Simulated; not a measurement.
The system is MgHgSe2 (invented, CuAu-ordered zincblende type), space group P-4m2.

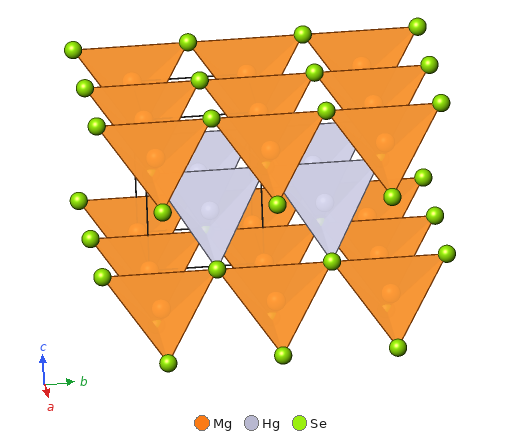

The structure (magnesium orange, mercury light grey, selenium green). 2×2×1 cells are drawn. Some periodic images of atoms are drawn too.

```
Mg Hg Se
1.0
     4.36078    0.00000    0.00000
     0.00000    4.36078    0.00000
     0.00000    0.00000    6.04631
Mg Hg Se
1 1 2
Direct
  0.00000 0.00000 0.00000
  0.50000 0.50000 0.50000
  0.00000 0.50000 0.23515
  0.50000 0.00000 0.76485
```

Level of theory: DFT PBE, scalar-relativistic, plane waves, PAW; PAW set soft_1. Settings: cutoff 420 eV, 8×8×6 k-mesh, Gaussian occupations, smearing width 0.01 eV, band mesh 14×14×10, PAW set soft 1. Semilocal functionals usually give gaps that are too small, and light masses that are too light along with them. Spin–orbit coupling is left out, which can shift and split bands of the heavier elements. The structure was built on a prototype and is not known to exist; its stability against other structures was not tested.

Q: Give the electronic bands at this level of theory.

The 62 valence electrons fill 31 bands exactly, which allows a gap. The path shows a direct gap of 0.56 eV (valence top at Γ, conduction bottom at Γ).

The electronic bands at the labelled points (eV, zero at the Fermi level of the run; v1 is the highest filled band, c1 the lowest empty one):

```csv
point,v4,v3,v2,v1,c1,c2,c3,c4
Γ,-2.02,-0.46,-0.28,-0.28,0.28,3.21,3.58,5.96
X,-2.12,-1.99,-1.31,-0.75,2.72,4.32,5.25,5.65
M,-1.97,-1.80,-1.80,-1.71,2.13,3.02,3.02,4.84
Γ,-2.02,-0.46,-0.28,-0.28,0.28,3.21,3.58,5.96
Z,-1.61,-1.61,-0.84,-0.84,2.43,3.44,3.99,4.46
R,-1.31,-1.05,-0.73,-0.65,1.25,3.23,5.86,6.01
A,-2.54,-2.15,-2.15,-2.07,3.68,5.00,5.00,6.08
Z,-1.61,-1.61,-0.84,-0.84,2.43,3.44,3.99,4.46
jump to X,-2.12,-1.99,-1.31,-0.75,2.72,4.32,5.25,5.65
R,-1.31,-1.05,-0.73,-0.65,1.25,3.23,5.86,6.01
jump to M,-1.97,-1.80,-1.80,-1.71,2.13,3.02,3.02,4.84
A,-2.54,-2.15,-2.15,-2.07,3.68,5.00,5.00,6.08
```

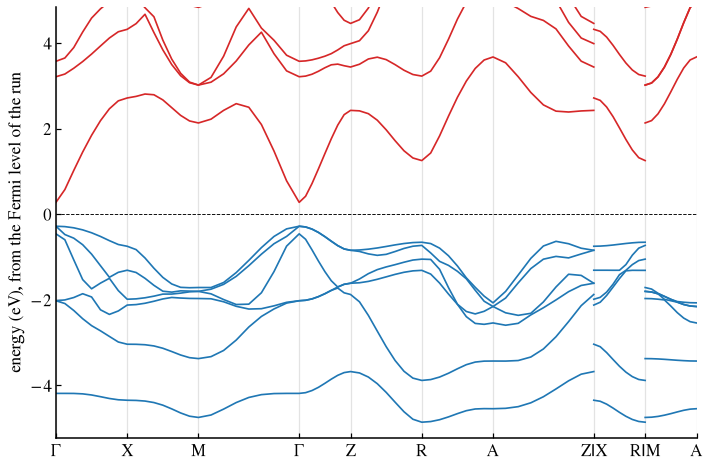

Electronic bands along the path; lines of filled and empty bands in two colours.

Measured cost of this study's runs, whether or not they are used above (PBE, MgHgSe2, 4 atoms, cutoff 420 eV), all on 4 threads of Intel Xeon Platinum 8488C (Sapphire Rapids), shared host:

| run | k-mesh | dense mesh | runs | wall time |
| --- | --- | --- | --- | --- |
| SCF | 4×4×4 | – | 1 | 4.2 s |
| relaxation of atoms | 8×8×6 | – | 1 | 20 s |
| SCF, dense-mesh levels and bands, from a saved state | 8×8×6 | 14×14×10 | 1 | 21 s |
| SCF and states at listed k-points, from a saved state | 8×8×6 | – | 1 | 20 s |
| relaxation of atoms and states at listed k-points | 6×6×4 | – | 6 | 8 to 22 s each |
| DFPT phonons | 8×8×6 | – | 1 | 3.4 min |

Each time is that of one step. Some steps read the files of earlier runs, which need not all be listed here.

[Launcher and loader lines and one remark on files are left out of these logs.]

[Logs are printed without paths, hosts, clocks, repeated set-up lines and the standing remarks that a program may print on its own settings, such as how far it seeks lower states.]

[Hosts, paths, dates, database ids (printed as entryN), source tags and the programs' standing remarks are cut or masked in the printed files.]
